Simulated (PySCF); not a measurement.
# Run report: C, atomic calculation

System: C, configuration 1s2 2s2 2p1 3s1, multiplicity 3.
Method: unrestricted PW91, dyall-av3z, non-relativistic, point nucleus (PySCF).

### Input file
```python
from pyscf import gto, scf, dft, mp, cc
import basis_set_exchange as bse
mol = gto.M(atom="C 0 0 0", charge=0, spin=2, symmetry="D2h",
            basis=gto.basis.parse(bse.get_basis("dyall-av3z", elements=["C"], fmt="nwchem")))
mf = dft.UKS(mol, xc="PW91,PW91")
mf.irrep_nelec = {'Ag': (3, 2), 'B2u': (1, 0)}
mf.kernel()
```

The script is an equivalent of what the driver set up; the driver started from orbitals of its own, so the log can be shorter than this script's would be, and it computed the properties (radii, ⟨L²⟩, response) afterwards. It held the occupations shell by shell, which the script's counts by irreducible representation don't always enforce.

### The program's output (extracts)
```
damping factor = 0
level_shift factor = 0
DIIS = <class 'pyscf.scf.diis.CDIIS'>
diis_start_cycle = 1
diis_space = 10
diis_damp = 0
SCF conv_tol = 1e-09
SCF conv_tol_grad = None
number electrons alpha = 4  beta = 2
XC functionals = PW91,PW91
    J. P. Perdew. In P. Ziesche and H. Eschrig, editors, Proceedings of the 75. WE-Heraeus-Seminar and 21st Annual International Symposium on Electronic Structure of Solids, 11. Berlin, 1991. Akademie Verlag.
    J. P. Perdew, J. A. Chevary, S. H. Vosko, K. A. Jackson, M. R. Pederson, D. J. Singh, and C. Fiolhais.,  Phys. Rev. B 46, 6671 (1992)
    J. P. Perdew, J. A. Chevary, S. H. Vosko, K. A. Jackson, M. R. Pederson, D. J. Singh, and C. Fiolhais.,  Phys. Rev. B 48, 4978 (1993)
    J. P. Perdew. In P. Ziesche and H. Eschrig, editors, Proceedings of the 75. WE-Heraeus-Seminar and 21st Annual International Symposium on Electronic Structure of Solids, 11. Berlin, 1991. Akademie Verlag.
    J. P. Perdew, J. A. Chevary, S. H. Vosko, K. A. Jackson, M. R. Pederson, D. J. Singh, and C. Fiolhais.,  Phys. Rev. B 46, 6671 (1992)
    J. P. Perdew, J. A. Chevary, S. H. Vosko, K. A. Jackson, M. R. Pederson, D. J. Singh, and C. Fiolhais.,  Phys. Rev. B 48, 4978 (1993)
cycle= 1 E= -37.5447121096596  delta_E= -0.00486  |g|= 0.0095  |ddm|= 0.165
cycle= 2 E= -37.544751007287  delta_E= -3.89e-05  |g|= 0.00135  |ddm|= 0.0372
cycle= 3 E= -37.5447525745522  delta_E= -1.57e-06  |g|= 0.000472  |ddm|= 0.0143
cycle= 4 E= -37.5447527247286  delta_E= -1.5e-07  |g|= 5.89e-05  |ddm|= 0.00142
cycle= 5 E= -37.544752732917  delta_E= -8.19e-09  |g|= 1e-05  |ddm|= 0.000957
cycle= 6 E= -37.5447527334543  delta_E= -5.37e-10  |g|= 5.18e-07  |ddm|= 0.000261
converged SCF energy = -37.5447527334543  <S^2> = 2.0019831  2S+1 = 3.0013218
```

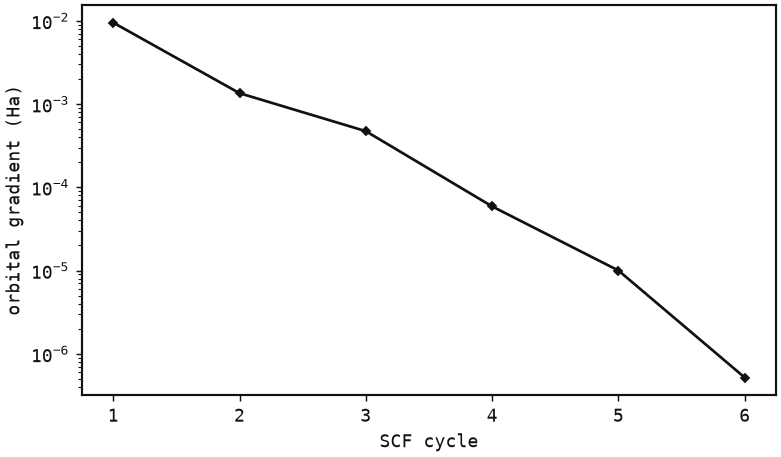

**Figure 1.** Convergence: orbital gradient against the SCF cycle. The residual falls at every step. It goes from 0.0095 to 5.2×10⁻⁷ in 6 steps.

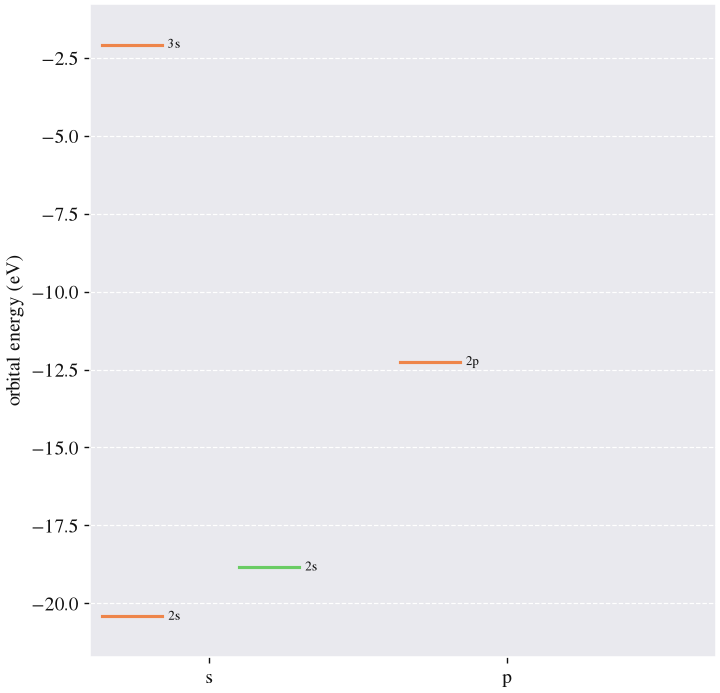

**Figure 2.** Orbital energies of the mean field, from the top down to −20.4 eV, by angular momentum, α spin at the left of each column and β at the right; ×n counts the orbitals under one label. Empty levels that the record names by l alone aren't drawn. The highest filled orbital is 3s α at −2.07 eV, the lowest empty one p α at −11.5 eV.

### Summary

- outcome: converged
- total energy: −37.544753 hartree
- kinetic energy: 37.465181 hartree
- ⟨S²⟩: 2.002
- ⟨L²⟩: 2.01
- SCF iterations: 6
- hardware: 1 CPU thread, shared host
- CPU time: 0.85 s (integrals apart)

### Notes

The driver held the occupations shell by shell, and empty p levels lie below the filled 3s. This is not the ground configuration of the species.
